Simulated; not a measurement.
## Run report: H$_{2}$, geometry relaxation

- system: H$_{2}$
- method: RKS PBE-D4/def2-SVPD

Figures and captions count atoms from 1; the log counts them from 0 in places.

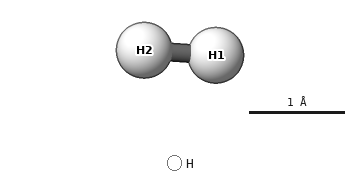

*The structure as given in the input (ball-and-stick view, seen at a tilt; atoms are numbered from 1 in the order of the input).*

**Input**
```yaml
crystal:
  periodic: [false, false, false]
  atoms:
    - { symbol: H, position_ang: [0.0, 0.0, -0.02378] }
    - { symbol: H, position_ang: [0.0, 0.0, 0.74378] }
basis:
  gaussian: { orbitals: def2-SVPD }
hamiltonian:
  xc: pbe
  dispersion: d4
output:
  forces: true
relax:
  f_tol: 0.003
  max_steps: 120
```

Launch command:
```bash
dft run input.yaml --threads 1 --pin off --max-ram 2560MiB --backend cpu --events-out ev --progress --plain --runs-dir out
```

**Log**
```
The last accepted step is kept in [file] (removed where the run ends without a failure and the disk answers)
Engine: dft, aarch64-unknown-linux-gnu
Functional definition: PBE
  parameter kappa = 0.804
  parameter beta = 0.06672455060314922
  exchange = pbe_x(kappa = kappa, mu = beta*pi^2/3)
  correlation = pbe_c(beta = beta)
128 factors; their error is unknown
mean field evaluation 1: about -31.3466 eV, gradient 7.3e0 eV
mean field evaluation 2: about -31.5605 eV, gradient 2.3e0 eV
mean field evaluation 4: about -31.5845 eV, gradient 1.3e-2 eV
mean field evaluation 8: about -31.5826 eV, gradient 7.4e-6 eV
mean field -31.58257058 eV, -1.1606380614 hartree, gradient 7.4e-6 eV, S^2 0.000000; 0 other end points of the search recorded, 0 dependent functions left out
the calculation of the forces begins
reference -31.58258486 eV, -1.1606385863 hartree; 1, 1 occupied and 15, 15 virtual orbitals, 128 factors
relax step   1: F+E_penalty+E_count = -31.58460386 eV  Δ(F+E_penalty+E_count) = +0.000e0 eV  max|allowed force component| = 3.363e-3 eV/Å  Δτ_max = 0.0000 Å  (16 SCF iters, accepted)
these checks for a lower state are left out or cut short: starts, cluster_reference, orbital_swaps, neighbouring_geometries, increment
128 factors; their error is unknown
mean field -31.58257065 eV, -1.1606380638 hartree, gradient 1.5e-6 eV, S^2 0.000000; 0 other end points of the search recorded, 0 dependent functions left out
the calculation of the forces begins
reference -31.58258493 eV, -1.1606385888 hartree; 1, 1 occupied and 15, 15 virtual orbitals, 128 factors
relax step   2: F+E_penalty+E_count = -31.58460402 eV  Δ(F+E_penalty+E_count) = -1.669e-7 eV  max|allowed force component| = 8.107e-5 eV/Å  Δτ_max = 0.0001 Å  (11 SCF iters, accepted)
128 factors; their error is unknown
mean field evaluation 16: about -31.5844 eV, gradient 3.2e-2 eV
mean field -31.58257065 eV, -1.1606380638 hartree, gradient 1.2e-6 eV, S^2 0.000000; 1 other end points of the search recorded, 0 dependent functions left out
the calculation of the forces begins
reference -31.58258493 eV, -1.1606385888 hartree; 1, 1 occupied and 15, 15 virtual orbitals, 128 factors
Total energy: -31.58461831 eV, -1.1607133140 hartree
Atom 0 at    -0.000000    -0.000000    -0.023831 Å, force    -0.000000     0.000000     0.000081 eV/Å
Atom 1 at     0.000000     0.000000     0.743831 Å, force    -0.000000     0.000000    -0.000081 eV/Å
Dipole moment:     0.000000     0.000000     0.000000 e Å
```

**Trajectory as extended XYZ (Å, eV, eV/Å), 2 frames, from step=1 to step=2**
```
2
Properties=species:S:1:pos:R:3:forces:R:3 step=1 energy=-31.58460
H     0.0000    0.0000   -0.0238    0.0000   0.0000  -0.0034
H     0.0000    0.0000    0.7438    0.0000   0.0000   0.0034
2
Properties=species:S:1:pos:R:3:forces:R:3 step=2 energy=-31.58460
H     0.0000    0.0000   -0.0238    0.0000   0.0000   0.0001
H     0.0000    0.0000    0.7438    0.0000   0.0000  -0.0001
```

**Summary**

```tsv
quantity	value
outcome	converged
total energy	−31.5846 eV
mean-field energy	−31.5826 eV
largest force (length of the vector) at the end	under 0.001 eV/Å
hardware	1 thread of Arm Neoverse V2, 112 GiB of memory available, shared host
peak memory	0.061 GiB
```

The run behind this (2 atoms in its input) took 0.21 s of wall time on one thread of Arm Neoverse V2. The machine was shared with other jobs. The program was a development build.
